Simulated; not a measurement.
# Simulated STM of Pt(110)-(1x2)-La surface alloy, part 2 of 3

Aim: Tersoff-Hamann images and vacuum spectra of Pt(110)-(1x2)-La surface alloy.

Plane-wave DFT, PBE-D3(BJ), built-in PAW (the session's first sound run).

So far, work function, upper face (eV): step 2 (relaxing the slab) 2.75.

### Step 3. Band densities for the images

This step: plane-wave DFT, PBE-D3(BJ), built-in PAW; Tersoff-Hamann images.

In the Tersoff-Hamann model the current follows the density of the states between the Fermi level and the bias, at the tip's place. That density is a faint tail, so the mesh is dense, empty bands are added and converged tightly, and narrow windows give the spectrum.

input.yaml reads:

```yaml
crystal:
  lattice:
    - [7.84, 0.0, 0.0]
    - [0.0, 2.7718585823, 0.0]
    - [0.0, 0.0, 23.9797171645]
  atoms:
    - { symbol: Pt, position: [0.0, 0.0, 0.3544662325] }
    - { symbol: Pt, position: [0.5, 0.0, 0.3544662325] }
    - { symbol: Pt, position: [0.25, 0.5, 0.4122621307] }
    - { symbol: Pt, position: [0.75, 0.5, 0.4122621307] }
    - { symbol: Pt, position: [0.0, 0.0, 0.4689324322] }
    - { symbol: Pt, position: [0.5, 0.0, 0.4743567784] }
    - { symbol: Pt, position: [0.256007524, 0.5, 0.5337024714] }
    - { symbol: Pt, position: [0.743992476, 0.5, 0.5337024714] }
    - { symbol: Pt, position: [0.0, 0.0, 0.5823352079] }
    - { symbol: La, position: [0.5, 0.0, 0.6030411607] }
kpoints:
  mp_grid: { grid: [8, 22, 1] }
hamiltonian:
  xc: pbe
  dispersion: d3bj
scf:
  occupations: { method: fermi_dirac, width: 0.05 }
  convergence: { dr2_threshold: 1.0e-09 }
  n_extra_bands: 22
efield:
  axis: 3
  dipole_correction: true
  ramp_position: 0.97
  ramp_width: 0.06
output:
  band_densities:
    - { e_range: [-0.3, 0] }
    - { e_range: [-1.0, 0] }
    - { e_range: [-2.0, 0] }
    - { e_range: [0, 0.3] }
    - { e_range: [0, 1.0] }
    - { e_range: [0, 2.0] }
    - { e_range: [-2.0, -1.8] }
    - { e_range: [-1.8, -1.6] }
    - { e_range: [-1.6, -1.4] }
    - { e_range: [-1.4, -1.2] }
    - { e_range: [-1.2, -1.0] }
    - { e_range: [-1.0, -0.8] }
    - { e_range: [-0.8, -0.6] }
    - { e_range: [-0.6, -0.4] }
    - { e_range: [-0.4, -0.2] }
    - { e_range: [-0.2, 0.0] }
    - { e_range: [0.0, 0.2] }
    - { e_range: [0.2, 0.4] }
    - { e_range: [0.4, 0.6] }
    - { e_range: [0.6, 0.8] }
    - { e_range: [0.8, 1.0] }
    - { e_range: [1.0, 1.2] }
    - { e_range: [1.2, 1.4] }
    - { e_range: [1.4, 1.6] }
    - { e_range: [1.6, 1.8] }
    - { e_range: [1.8, 2.0] }
  band_residual_tolerance: 0.0001
  dos: { projected: true, e_range: [-5, 4] }
  write_potential: true
  write_density: true
  volumetric_format: npy
```

Run with:

```
$ dft run input.yaml --threads 4 --pin off --max-ram 6144MiB --backend cpu --events-out ev --progress --plain --runs-dir out
```

Numbers of over 12 decimals in the logs are rounded to 6 here.

What it wrote:

```text
La: projections on atomic orbitals take those of the free atom [Kr 4d10] 4f0 5s2 5p6 5d1 6s2, of charge +0.00 (hamiltonian.pseudopotentials.projection_atoms); the dataset's partial waves leave at most 1.9e-5 of an orbital's norm unspanned inside its sphere
[...]
Crystal: 10 atoms, lattice volume = 521.112 Å³
Basis set: ecut = 420 eV, 10215 PW (Γ)
Bands: 109, of which v1, the nominal top of the filled ones, is band 87 counted from 1 (86 counted from 0)
Symmetry: 4 space group operations
[...]
k-points: 60 of 176
[...]
SCF iter   1: F=—  HF=-118959.552650 eV  |F-HF|=—  |Δ(HF+E_count)|=         —  Δρ=9.01e-3  dr2=2.02e0  ethr=1.77e-3  p=0.270 e·Å  D=9.39e-2 V/Å  ΔV_dip=-2.25 eV  dr2_dipole=1.27e-1  V_vac-E_F(+/−)=2.85/5.11 eV  ⟨swp⟩=7.6  Hψ=26429  notcnv=0  defer=286
[...]
SCF iter  15: F=-118959.474139 eV  HF=-118959.474139 eV  |F-HF|=4.37e-11  |Δ(HF+E_count)|=  6.26e-10  Δρ=1.47e-7  dr2=2.77e-10  ethr=1.00e-12  p=0.323 e·Å  D=1.12e-1 V/Å  ΔV_dip=-2.69 eV  dr2_dipole=2.04e-11  V_vac-E_F(+/−)=2.72/5.41 eV  ⟨swp⟩=19.0  Hψ=23790  notcnv=0
SCF 1 converged in 15 iterations: F = -118959.474139 eV  dr2 = 2.77e-10
[...]
NSCF: frozen V_eff on 8 k-points
efield: sawtooth ramp at fractional position 0.9700 (kept from the solve that this one continues, or follows in the run), width 0.0600; the density the first Hamiltonian is built on has a dipole p = 0.323 e·Å; the dipole correction subtracts the counter field D = 1.12e-1 V/Å, which shifts the + side's vacuum level by -2.69 eV against the − side's; the planar-averaged density in the ramp window peaks in size at 6.1e-7 e/Å³
[...]
SCF converged after 15 iterations
Free energy (F): -118959.474139 eV
[...]
Internal energy: -118959.334163 eV  (E = F + TS)
E sigma→0 (E₀):  -118959.404151 eV
Entropy (-TS):   -0.139975 eV (-13.998 meV/atom)
Fermi energy:    4.102967 eV
Dipole field:    D = 0.112045 V/Å  (p = 0.322672 e·Å, saw-weighted, corrected)
Work function:   Φ+ = 2.7208 eV   Φ− = 5.4076 eV
[...]
--- Band table (eV; the first three rows and the last of 60) ---
  k-point 0: bands = [... 83 lower, 3.6431, 3.8335, 3.8401, 3.9567, 3.9814, 4.0563, 4.1541, 4.1726, ... 18 higher]
  k-point 1: bands = [... 83 lower, 3.5196, 3.8246, 3.8651, 3.9043, 4.0028, 4.0028, 4.0137, 4.2868, ... 18 higher]
  k-point 2: bands = [... 83 lower, 3.4343, 3.5536, 3.7188, 3.9262, 3.9943, 4.0059, 4.0509, 4.3674, ... 18 higher]
  k-point 59: bands = [... 83 lower, 4.3091, 4.3177, 4.4120, 4.6734, 5.6253, 5.8926, 5.9053, 6.0240, ... 18 higher]
--- Band densities, each state counted as filled ---
  window                                       electrons  max residual (eV)  cut levels
  e_range: [-0.3, 0]                            4.806818             4.0e-6           0
  e_range: [-1, 0]                             15.215909             4.0e-6           0
  e_range: [-2, 0]                             30.534091             4.0e-6           0
  e_range: [0, 0.3]                             4.363636             4.3e-5           0
  e_range: [0, 1]                               8.897727             4.7e-5           0
  e_range: [0, 2]                              16.750000             4.7e-5           0
  e_range: [-2, -1.8]                           3.079545             1.8e-6           0
  e_range: [-1.8, -1.6]                         3.034091             2.7e-6           0
  e_range: [-1.6, -1.4]                         3.500000             2.6e-6           0
  e_range: [-1.4, -1.2]                         2.920455             2.7e-6           0
  e_range: [-1.2, -1]                           2.784091             2.7e-6           0
  e_range: [-1, -0.8]                           3.306818             2.7e-6           0
  e_range: [-0.8, -0.6]                         2.647727             2.5e-6           0
  e_range: [-0.6, -0.4]                         2.670455             2.6e-6           0
  e_range: [-0.4, -0.2]                         3.363636             2.6e-6           0
  e_range: [-0.2, 0]                            3.227273             4.0e-6           0
  e_range: [0, 0.2]                             3.340909             3.2e-5           0
  e_range: [0.2, 0.4]                           1.579545             4.3e-5           0
  e_range: [0.4, 0.6]                           1.465909             4.4e-5           0
  e_range: [0.6, 0.8]                           1.284091             4.7e-5           0
  e_range: [0.8, 1]                             1.227273             4.4e-5           0
  e_range: [1, 1.2]                             1.329545             3.5e-5           0
  e_range: [1.2, 1.4]                           1.204545             2.6e-5           0
  e_range: [1.4, 1.6]                           1.193182             3.3e-5           0
  e_range: [1.6, 1.8]                           2.386364             3.5e-5           0
  e_range: [1.8, 2]                             1.738636             2.9e-5           0
```

It took 1.8 min on 4 threads of Intel Xeon Platinum 8488C (Sapphire Rapids), shared host; peak memory 3.8 GiB; 7.2 min of CPU time.

In the SCF lines HF is the Harris–Foulkes energy and dr2 the Hartree energy of the density residual, in eV; the loop may stop once dr2 is under the threshold and the program's other checks hold. Hψ counts applications of the Hamiltonian.

This step gave:

* energy at zero smearing: -118959.4042 eV
* work function, upper face: 2.721 eV
* work function, lower face: 5.408 eV
* dipole along the normal: 0.3227 e·Å
* decay constant at -0.3 V: 0.7867 Å⁻¹
* decay constant at -1 V: 0.8252 Å⁻¹
* decay constant at -2 V: 0.8632 Å⁻¹
* decay constant at +0.3 V: 0.7920 Å⁻¹
* decay constant at +1 V: 0.6983 Å⁻¹
* step between the vacuum levels: -2.687 eV

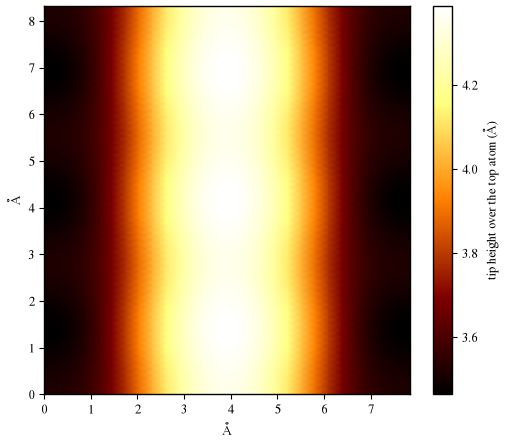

Tip height over the top atom over a1 and a2. Constant current at the density 9.603e-05 e/Å^3, sample bias +0.3 V. The cell is repeated, with its origin at the lower left corner.

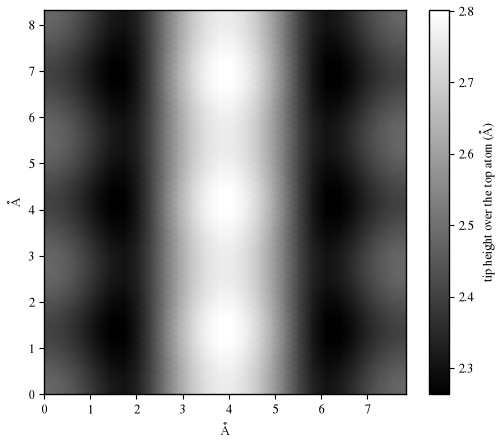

Tip height over the top atom over a1 and a2. Constant current at the density 7.720e-04 e/Å^3, sample bias -0.3 V. The cell is repeated, with its origin at the lower left corner.

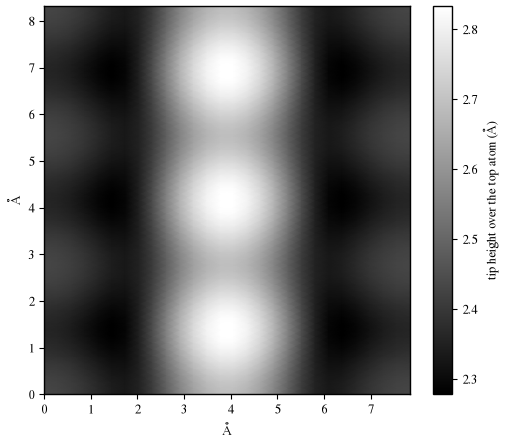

Tip height over the top atom over a1 and a2. Constant current at the density 1.158e-03 e/Å^3, sample bias -1 V. The cell is repeated, with its origin at the lower left corner.

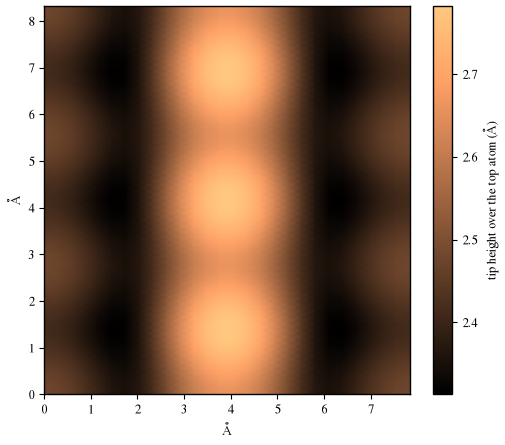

Tip height over the top atom over a1 and a2. Constant current at the density 1.655e-03 e/Å^3, sample bias -2 V. The cell is repeated, with its origin at the lower left corner.

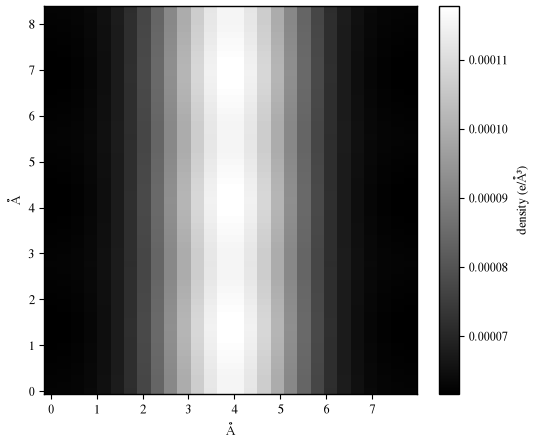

Density over a1 and a2. Constant height 4 Å over the top atom, sample bias -0.3 V. The cell is repeated, with its origin at the lower left corner.

Table of local density of states 4 A over the top atom by energy, zero at the Fermi level; values in e/(Å³ eV):

```
energy (eV)  mean over the cell  over La (atom 10)  over Pt (atom 9)
      -1.90              2.0e-5             3.3e-5            1.4e-5
      -1.70              2.6e-5             4.4e-5            1.5e-5
      -1.50              2.3e-5             2.5e-5            2.0e-5
      -1.30              2.0e-5             1.5e-5            2.5e-5
      -1.10              3.1e-5             3.8e-5            2.6e-5
      -0.90              3.8e-5             5.8e-5            2.3e-5
      -0.70              2.8e-5             4.0e-5            1.4e-5
      -0.50              2.5e-5             2.7e-5            1.9e-5
      -0.30              8.8e-5             1.1e-4            7.1e-5
      -0.10              3.4e-4             4.8e-4            2.6e-4
       0.10              2.4e-4             3.7e-4            1.5e-4
       0.30              3.9e-4             8.1e-4            1.1e-4
       0.50              4.7e-4             9.6e-4            1.3e-4
       0.70             0.00194            0.00449            2.5e-4
       0.90             0.00376            0.00879            4.7e-4
       1.10             0.00243            0.00492            6.2e-4
       1.30             0.00101            0.00162            2.8e-4
       1.50              8.5e-4             8.2e-4            5.4e-4
       1.70             0.00140            0.00251            7.0e-4
       1.90             0.00209            0.00425            7.4e-4
```

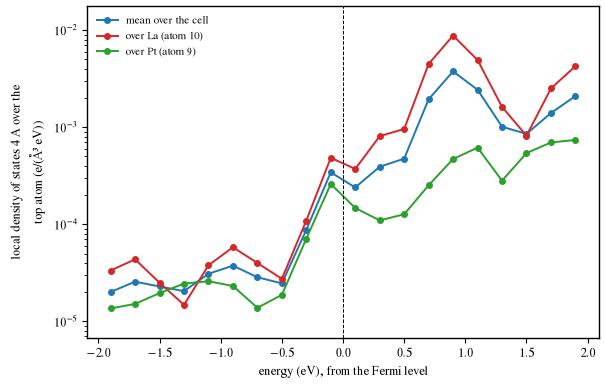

Local density of states 4 A over the top atom, plotted against energy.

States from -0.3 to 0 eV. Planar mean of the window's density against height over the top atom:

```csv
height over the top atom (Å),planar mean of the window's density (e/Å³)
1.50,0.00300
1.75,0.00213
2.00,0.00153
2.25,0.00109
2.50,7.7e-4
2.75,5.4e-4
3.00,3.8e-4
3.25,2.6e-4
3.50,1.8e-4
3.75,1.2e-4
4.00,8.3e-5
4.25,5.5e-5
4.50,3.7e-5
4.75,2.5e-5
5.00,1.6e-5
5.25,1.1e-5
5.50,7.0e-6
5.75,4.6e-6
6.00,3.0e-6
6.25,1.9e-6
6.50,1.2e-6
6.75,8.0e-7
7.00,5.2e-7
7.25,3.3e-7
```

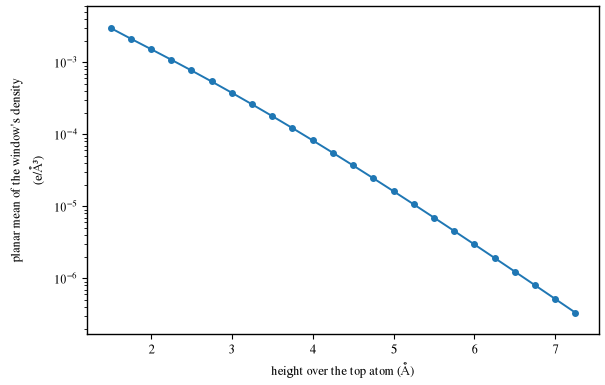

Planar mean of the window's density against height over the top atom.

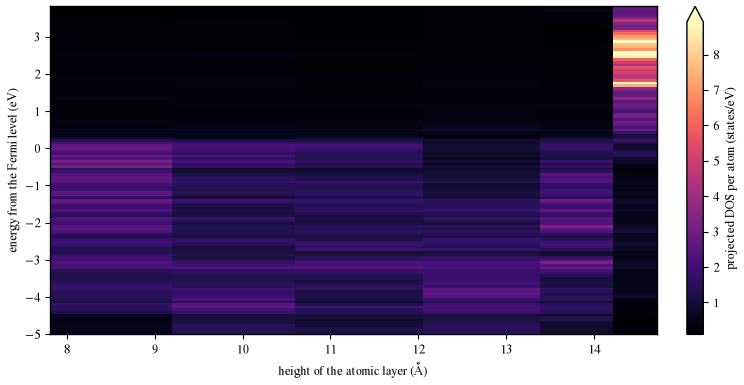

Projected DOS per atom over height of the atomic layer and energy from the Fermi level. Layers: Pt2 Pt2 Pt2 Pt2 Pt La from below.

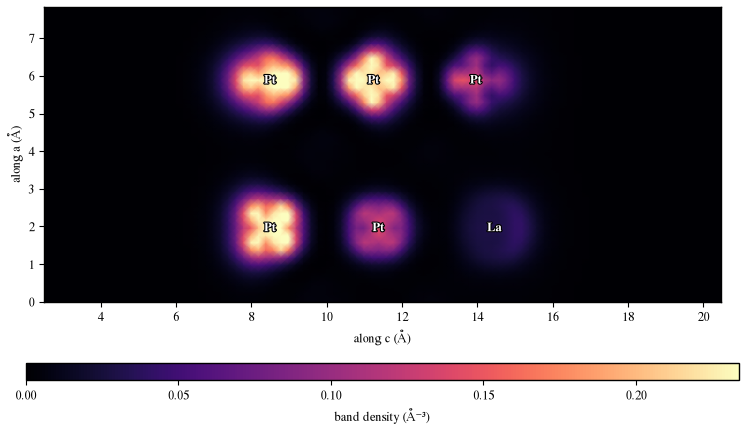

Band density in the ca plane at fractional y = 0.000, with atoms of Pt and La within 0.2 Å of it. The map starts off the cell's origin, so that atoms lie inside it. The far vacuum is left out of the map.

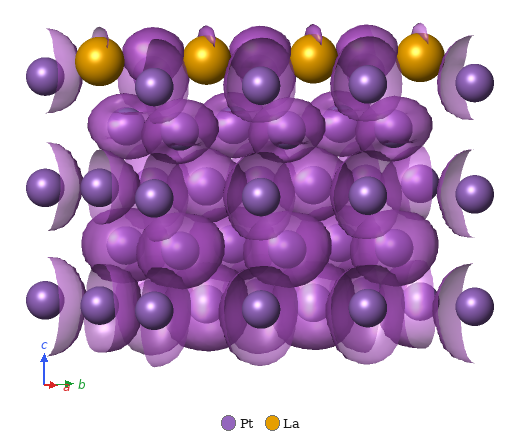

Surface of band density = 0.035 Å⁻³, which holds about 70 % of the integral of its size. 1×3×1 cells are drawn.

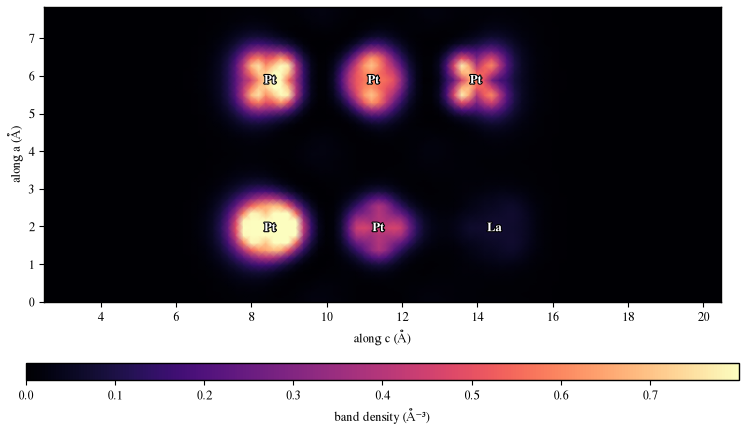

Band density in the ca plane at fractional y = 0.000, with atoms of Pt and La within 0.2 Å of it. The map starts off the cell's origin, so that atoms lie inside it. The far vacuum is left out of the map.

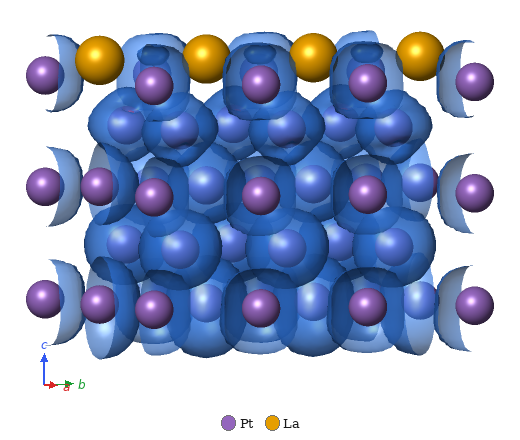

Surface of band density = 0.11 Å⁻³, which holds about 70 % of the integral of its size. 1×3×1 cells are drawn.

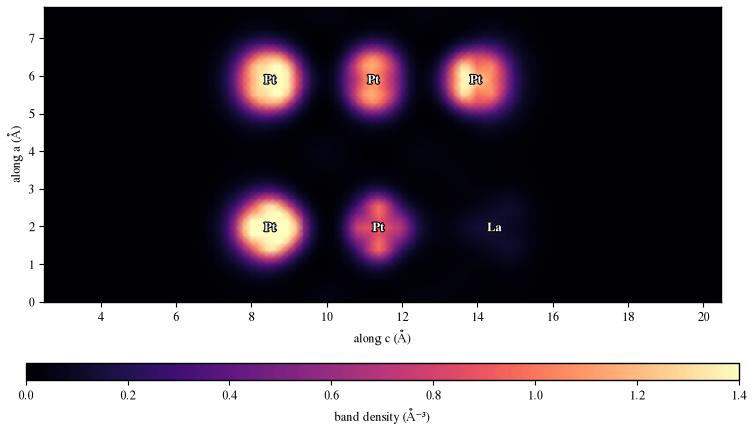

Band density in the ca plane at fractional y = 0.000, with atoms of Pt and La within 0.2 Å of it. The map starts off the cell's origin, so that atoms lie inside it. The far vacuum is left out of the map.

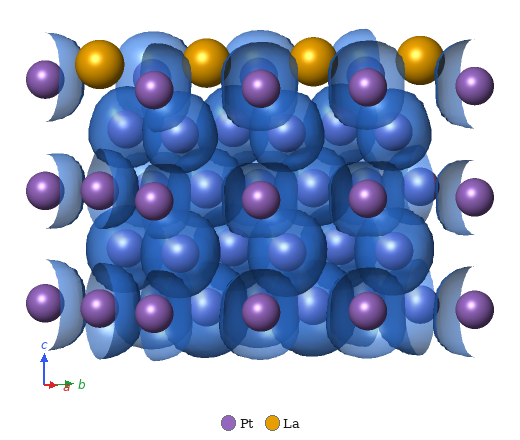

Surface of band density = 0.21 Å⁻³, which holds about 70 % of the integral of its size. 1×3×1 cells are drawn.

By hand: a state at energy E under a flat barrier decays with κ = 0.512 √(barrier in eV) Å⁻¹. For the window at +0.3 V the mean barrier is 2.72 − (+0.15) = 2.57 eV, so κ = 0.82 Å⁻¹ for states at the zone centre; the fit gives 0.79 Å⁻¹. It is smaller, as where the barrier has not reached its full height so near the surface.

Over the biases and setpoints the corrugation runs from 0.37 to 2.2 Å.

### Step 4. Varying the input

A run with a changed input: it repeats the earlier run that gave the images with kpoints.mp_grid.grid from [8, 22, 1] to [2, 6, 1]; its output block differs too.

input.yaml, the sections that differ from step 3:

```yaml
kpoints:
  mp_grid: { grid: [2, 6, 1] }
output:
  band_densities: [{ e_range: [-1.0, 0] }, { e_range: [0, 1.0] }]
  write_potential: true
  write_density: true
  volumetric_format: npy
# crystal, hamiltonian, scf, efield: as in step 3
```

What it wrote:

```text
[...]
Crystal: 10 atoms, lattice volume = 521.112 Å³
Basis set: ecut = 420 eV, 10215 PW (Γ)
Bands: 109, of which v1, the nominal top of the filled ones, is band 87 counted from 1 (86 counted from 0)
Symmetry: 4 space group operations
[...]
k-points: 8 of 12
[...]
SCF iter   1: F=—  HF=-118959.797719 eV  |F-HF|=—  |Δ(HF+E_count)|=         —  Δρ=9.18e-3  dr2=1.87e0  ethr=1.77e-3  p=0.270 e·Å  D=9.39e-2 V/Å  ΔV_dip=-2.25 eV  dr2_dipole=2.85e-2  V_vac-E_F(+/−)=2.85/5.10 eV  ⟨swp⟩=7.6  Hψ=3565  notcnv=0  defer=32
[...]
SCF iter  15: F=-118959.707200 eV  HF=-118959.707200 eV  |F-HF|=2.76e-10  |Δ(HF+E_count)|=  3.93e-10  Δρ=2.00e-7  dr2=7.35e-10  ethr=1.00e-12  p=0.311 e·Å  D=1.08e-1 V/Å  ΔV_dip=-2.59 eV  dr2_dipole=1.33e-10  V_vac-E_F(+/−)=2.76/5.36 eV  ⟨swp⟩=12.4  Hψ=3531  notcnv=0
SCF 1 converged in 15 iterations: F = -118959.707200 eV  dr2 = 7.35e-10
[...]
SCF converged after 15 iterations
Free energy (F): -118959.707200 eV
[...]
Internal energy: -118959.598046 eV  (E = F + TS)
E sigma→0 (E₀):  -118959.652623 eV
Entropy (-TS):   -0.109153 eV (-10.915 meV/atom)
Fermi energy:    4.108589 eV
Dipole field:    D = 0.108147 V/Å  (p = 0.311448 e·Å, saw-weighted, corrected)
Work function:   Φ+ = 2.7647 eV   Φ− = 5.3580 eV
[...]
--- Band table (eV; the first three rows and the last of 8) ---
  k-point 0: bands = [... 83 lower, 3.6549, 3.8473, 3.9073, 3.9731, 3.9778, 4.0716, 4.1450, 4.1596, ... 18 higher]
  k-point 1: bands = [... 83 lower, 3.3045, 3.6407, 3.6586, 3.8924, 3.9304, 4.2200, 4.2467, 4.8977, ... 18 higher]
  k-point 2: bands = [... 83 lower, 3.7876, 3.8225, 3.8490, 4.2650, 4.2790, 4.7300, 4.8572, 5.0835, ... 18 higher]
  k-point 7: bands = [... 83 lower, 4.3199, 4.3568, 4.4341, 4.6974, 5.6624, 5.8684, 5.9127, 6.0347, ... 18 higher]
--- Band densities, each state counted as filled ---
  window                                       electrons  max residual (eV)  cut levels
  e_range: [-1, 0]                             15.000000             2.7e-6           0
  e_range: [0, 1]                               8.500000             3.0e-4           0
```

The job ended after 12 s (4 threads; peak memory 1.6 GiB; 45 s of CPU time).

```csv
quantity,this run,earlier run,difference
"work function, upper face (eV)",2.765,2.721,0.044
"work function, lower face (eV)",5.358,5.408,-0.050
dipole along the normal (e·Å),0.3114,0.3227,-0.011
decay constant at -1 V (Å⁻¹),0.8269,0.8252,0.0017
"corrugation at -1 V, setpoint from 2.5 Å (Å)",0.6914,0.5621,0.13
decay constant at +1 V (Å⁻¹),0.7209,0.6983,0.023
```

What moves beyond 0.01 in its unit (for the dipole 0.5 % and 5e-5 e·Å, for corrugations under 0.1 Å a tenth of their size): corrugation at -1 V, setpoint from 2.5 Å (+0.129 Å), dipole along the normal (-0.0112 e·Å), work function, lower face (-0.0496 eV), work function, upper face (+0.0439 eV) and decay constant at +1 V (+0.0226 Å⁻¹).

The change shows in the results, which are not taken further.

[end of part 2 of 3]

[Logs are printed without paths, hosts, clocks, repeated set-up lines and the standing remarks that a program may print on its own settings, such as how far it seeks lower states.]

[Hosts, paths, dates, database ids (printed as entryN), source tags and the programs' standing remarks are cut or masked in the printed files.]
